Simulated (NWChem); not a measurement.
# B97-3/jorge-TZP-DKH (DKH2) run of BH2SCl (SMILES SBCl), part 2 of 2

NWChem 7.3.0. Earlier steps stand in the parts before.

### Step 3. The distorted shape, same level

Input file run.nw:

```
START run
memory total 2200 mb

GEOMETRY noautosym nocenter noautoz
S       -2.102000      -0.870000      -0.184500
B       -0.404600      -1.079000       0.303700
Cl       0.081200      -2.600100       1.007900
H       -1.965100       0.387000      -0.638100
H        1.210400       0.643400       0.025700
END

BASIS spherical bse
* library jorge-TZP-DKH
END

RELATIVISTIC
douglas-kroll dkh
END

DFT
xc becke97-3
grid fine
mulliken
END

PROPERTY
mulliken
efield
efieldgrad
octupole
moldenfile
molden_norm janpa
END

TASK dft property
```

Run with:

```
nwchem run.nw > run.out
```

The log of the run:

```text
Northwest Computational Chemistry Package (NWChem) 7.3.0
             --------------------------------------------------------

           Job information
           ---------------

    nwchem branch   = 7.3.0
    use scalapack   = T
    input           = run.nw
    prefix          = run.
    data base       = ./run.db
    status          = startup
    nproc           =        1

           Memory information
           ------------------

    heap     =     72089596 doubles =      550.0 Mbytes
    stack    =     72089601 doubles =      550.0 Mbytes
    global   =    144179200 doubles =     1100.0 Mbytes (distinct from heap & stack)
    total    =    288358397 doubles =     2200.0 Mbytes
    verify   = yes
    hardfail = no

           Directory information
           ---------------------

  0 permanent = .
  0 scratch   = .

                                NWChem Input Module
                                -------------------

 Scaling coordinates for geometry "geometry" by  1.889725989
 (inverse scale =  0.529177249)

                             Geometry "geometry" -> ""
                             -------------------------

 Output coordinates in angstroms (scale by  1.889725989 to convert to a.u.)

  No.       Tag          Charge          X              Y              Z
 ---- ---------------- ---------- -------------- -------------- --------------
    1 S                   16.0000    -2.10200000    -0.87000000    -0.18450000
    2 B                    5.0000    -0.40460000    -1.07900000     0.30370000
    3 Cl                  17.0000     0.08120000    -2.60010000     1.00790000
    4 H                    1.0000    -1.96510000     0.38700000    -0.63810000
    5 H                    1.0000     1.21040000     0.64340000     0.02570000

      Atomic Mass
      -----------

      S                 31.972070
      B                 11.009310
      Cl                34.968850
      H                  1.007825

 Effective nuclear repulsion energy (a.u.)     112.8899114005

            Nuclear Dipole moment (a.u.)
            ----------------------------
        X                 Y               Z
 ---------------- ---------------- ----------------
   -66.1957785718  -118.0819850402    28.5129416061

            XYZ format geometry
            -------------------
     5
 geometry
 S                    -2.10200000    -0.87000000    -0.18450000
 B                    -0.40460000    -1.07900000     0.30370000
 Cl                    0.08120000    -2.60010000     1.00790000
 H                    -1.96510000     0.38700000    -0.63810000
 H                     1.21040000     0.64340000     0.02570000

 ==============================================================================
                                internuclear distances
 ------------------------------------------------------------------------------
       center one      |      center two      | atomic units |  angstroms
 ------------------------------------------------------------------------------
    2 B                |   1 S                |     3.36094  |     1.77854
    3 Cl               |   2 B                |     3.29791  |     1.74518
    4 H                |   1 S                |     2.53853  |     1.34333
 ------------------------------------------------------------------------------
                         number of included internuclear distances:          3
 ==============================================================================

 ==============================================================================
                                 internuclear angles
 ------------------------------------------------------------------------------
        center 1       |       center 2       |       center 3       |  degrees
 ------------------------------------------------------------------------------
    2 B                |   1 S                |   4 H                |    96.05
    1 S                |   2 B                |   3 Cl               |   118.61
 ------------------------------------------------------------------------------
                            number of included internuclear angles:          2
 ==============================================================================

 Summary of "ao basis" -> "" (spherical)
 ------------------------------------------------------------------------------
       Tag                 Description            Shells   Functions and Types
 ---------------- ------------------------------  ------  ---------------------
 *                       jorge-TZP-DKH                on all atoms

Douglas-Kroll integrals are switched on !

Integrals for the no-pair equation with external-field projection operators
will be computed (Douglas-Kroll-Hess).

                              NWChem Property Module
                              ----------------------

  itol2e modified to match energy
  convergence criterion.

                                 NWChem DFT Module
                                 -----------------

                      Basis "ao basis" -> "ao basis" (spherical)
                      -----
  [basis functions not shown]

[... 20 lines left out ...]
  convergence criterion.
[... 15 lines left out ...]
          Convergence on energy requested:  1.00D-07
          Convergence on density requested:  1.00D-05
          Convergence on gradient requested:  5.00D-04
[... 21 lines left out ...]
          Spatial weights used:  Erf1
[... 1 line left out ...]
          Convergence Information
[... 1 line left out ...]
          Convergence aids based upon iterative change in
          total energy or number of iterations.
[... 26 lines left out ...]
 Total energy =    -885.390505
 1-e energy   =   -1444.770843
 2-e energy   =     446.490427
[... 26 lines left out ...]
   convergence    iter        energy       DeltaE   RMS-Dens  Diis-err    time
[... 13 lines left out ...]
         Total DFT energy =     -886.816943395476
      One electron energy =    -1446.930993591594
           Coulomb energy =      505.955728222070
    Exchange-Corr. energy =      -58.731589426479
 Nuclear repulsion energy =      112.889911400527
[... 5 lines left out ...]
                       DFT Final Molecular Orbital Analysis
[... 1115 lines left out ...]
 Large bond indices
 ------------------
  1   S -  2   B    1.40377
  1   S -  4   H    0.99013
  2   B -  3   Cl   1.25749
  2   B -  5   H    0.88359

                                                                Free electrons             Valency
                              Number of         Sum of          + Bond indices         - Bond indices
                Valency     Free electrons    Bond indices     =Mulliken charge     = Net spin population
     1  S       2.47936       13.61699          2.47936          16.09634                -0.00000
     2  B       3.55747        1.27215          3.55747           4.82962                 0.00000
     3  Cl      1.36554       15.72593          1.36554          17.09147                -0.00000
     4  H       1.02076       -0.17338          1.02076           0.84738                 0.00000
     5  H       0.97739        0.15780          0.97739           1.13519                -0.00000
 scftyp:RHF
 theory:dft

          --------------
          Electric field
          --------------

 1 a.u. = 0.171524 10**(-8) dyn/esu

   Atom       X         Y         Z                        Electric field (a.u.)
                                              X              Y              Z           Field
  ------------------------------------------------------------------------------------------------
    1 S   -3.97220  -1.64406  -0.34865      -0.008863      -0.013669       0.003157       0.016594
    2 B   -0.76458  -2.03901   0.57391       0.000131       0.005140      -0.001960       0.005503
    3 Cl   0.15345  -4.91348   1.90465       0.002595      -0.007892       0.003670       0.009082
    4 H   -3.71350   0.73132  -1.20583       0.000462       0.011508      -0.004333       0.012305
    5 H    2.28732   1.21585   0.04857      -0.036809      -0.039463       0.006416       0.054345

          -----------------------
          Electric field gradient
          -----------------------

 1 a.u. = 0.324123 10**(16) esu/cm**3  ( or statvolts/cm**2 ) = 0.97174 10**(22) v/m**2

 ------------------------------------------------------------
   Atom      X         Y         Z
 ------------------------------------------------------------
    1 S   -3.97220  -1.64406  -0.34865
 ------------------------------------------------------------

 Electric field gradient in molecular frame (a.u.)
         XX             YY             ZZ             XY             XZ             YZ
 ------------------------------------------------------------------------------------------
       -0.034508      -0.889441       0.923949       0.414100      -0.512660       0.998570

 Principal components (a.u.) and orientation
 of principal axis w.r.t. absolute frame                      Asymmetry parameter eta
 --------------------------------------------------------------------------------------
       -1.561263       1.433528       0.127735                       0.836370

       -0.364620      -0.218438       0.905172
        0.835567       0.352263       0.421591
       -0.410950       0.910052       0.054077

 ------------------------------------------------------------
   Atom      X         Y         Z
 ------------------------------------------------------------
    2 B   -0.76458  -2.03901   0.57391
 ------------------------------------------------------------

 Electric field gradient in molecular frame (a.u.)
         XX             YY             ZZ             XY             XZ             YZ
 ------------------------------------------------------------------------------------------
        0.138302       0.045189      -0.183490      -0.049051       0.114887      -0.130197

 Principal components (a.u.) and orientation
 of principal axis w.r.t. absolute frame                      Asymmetry parameter eta
 --------------------------------------------------------------------------------------
       -0.261364       0.224180       0.037184                       0.715466

       -0.218509       0.785478       0.579032
        0.351642      -0.490126       0.797574
        0.910275       0.377889      -0.169110

 ------------------------------------------------------------
   Atom      X         Y         Z
 ------------------------------------------------------------
    3 Cl   0.15345  -4.91348   1.90465
 ------------------------------------------------------------

 Electric field gradient in molecular frame (a.u.)
         XX             YY             ZZ             XY             XZ             YZ
 ------------------------------------------------------------------------------------------
        1.352151      -1.624172       0.272022       0.780586      -0.152548       1.097547

 Principal components (a.u.) and orientation
 of principal axis w.r.t. absolute frame                      Asymmetry parameter eta
 --------------------------------------------------------------------------------------
       -2.291058       1.558574       0.732484                       0.360571

       -0.208227       0.953318      -0.218693
        0.894569       0.276030       0.351503
       -0.395460       0.122443       0.910285

 ------------------------------------------------------------
   Atom      X         Y         Z
 ------------------------------------------------------------
    4 H   -3.71350   0.73132  -1.20583
 ------------------------------------------------------------

 Electric field gradient in molecular frame (a.u.)
         XX             YY             ZZ             XY             XZ             YZ
 ------------------------------------------------------------------------------------------
        0.102862      -0.183072       0.080210      -0.026625       0.005691       0.111694

 Principal components (a.u.) and orientation
 of principal axis w.r.t. absolute frame                      Asymmetry parameter eta
 --------------------------------------------------------------------------------------
       -0.226280       0.122069       0.104211                       0.078918

        0.081634      -0.218563       0.972402
        0.935930       0.352187       0.000588
       -0.342596       0.910052       0.233309

 ------------------------------------------------------------
   Atom      X         Y         Z
 ------------------------------------------------------------
    5 H    2.28732   1.21585   0.04857
 ------------------------------------------------------------

 Electric field gradient in molecular frame (a.u.)
         XX             YY             ZZ             XY             XZ             YZ
 ------------------------------------------------------------------------------------------
        0.003155       0.004768      -0.007923       0.013162      -0.002400      -0.001790

 Principal components (a.u.) and orientation
 of principal axis w.r.t. absolute frame                      Asymmetry parameter eta
 --------------------------------------------------------------------------------------
        0.017490      -0.009452      -0.008038                       0.080838

        0.682212       0.697712      -0.218598
        0.722009      -0.595724       0.351875
       -0.115284       0.397883       0.910164

 MOLDEN output will be written to the file ./run.molden
  do_norm_janpa  T
  do_norm_nwchem  F
  molden scftype: RHF                  spinref:                     1

 Task  times  cpu:       78.2s     wall:       78.2s
 Total times  cpu:       78.3s     wall:       78.3s
```

Run time: 79 s. Hardware: 1 thread of Intel Xeon Platinum 8259CL at 2.50GHz (Skylake/Cascade Lake), shared host; peak memory 0.33 GiB.

Atomic charges (e):

```
atom  Mulliken  Löwdin
  S1    -0.096  +0.640
  B2    +0.170  -0.880
 Cl3    -0.091  +0.510
  H4    +0.153  -0.160
  H5    -0.135  -0.110
```

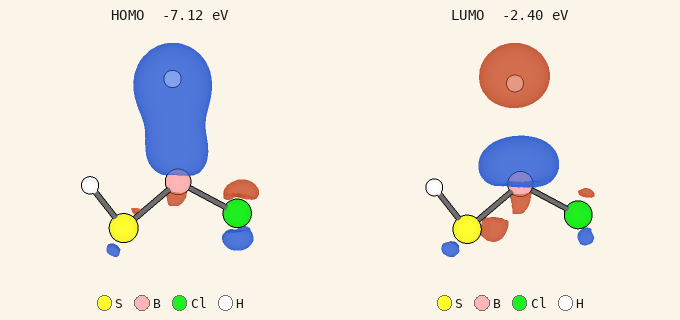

Frontier orbitals of this run, surfaces at ±0.2 Å^-3/2.

### Step 4. Outcome

The summary covers parts 1 to 2.

At B97-3/jorge-TZP-DKH (DKH2):

```
                                                         quantity          value
                                        first shape: total energy  -886.96131 Eh
                                       first shape: dipole moment         1.57 D
                                         first shape: HOMO energy       -8.33 eV
                                         first shape: LUMO energy       -1.15 eV
                                       first shape: HOMO–LUMO gap        7.18 eV
                                    distorted shape: total energy  -886.81694 Eh
                                   distorted shape: dipole moment         1.82 D
                                     distorted shape: HOMO energy       -7.12 eV
                                     distorted shape: LUMO energy       -2.40 eV
                                   distorted shape: HOMO–LUMO gap        4.72 eV
energy change with the B2–H5 bond stretched from 1.189 to 2.377 Å       3.928 eV
```

**Reading.** With the B2–H5 bond stretched from 1.189 to 2.377 Å the energy rises by 3.93 eV (91 kcal/mol). The first shape isn't relaxed at this level, so the change isn't measured from a minimum. Mulliken charges (first shape) run from -0.16 on Cl3 to +0.13 on H4. Mulliken charges (distorted shape) run from -0.14 on H5 to +0.17 on B2.
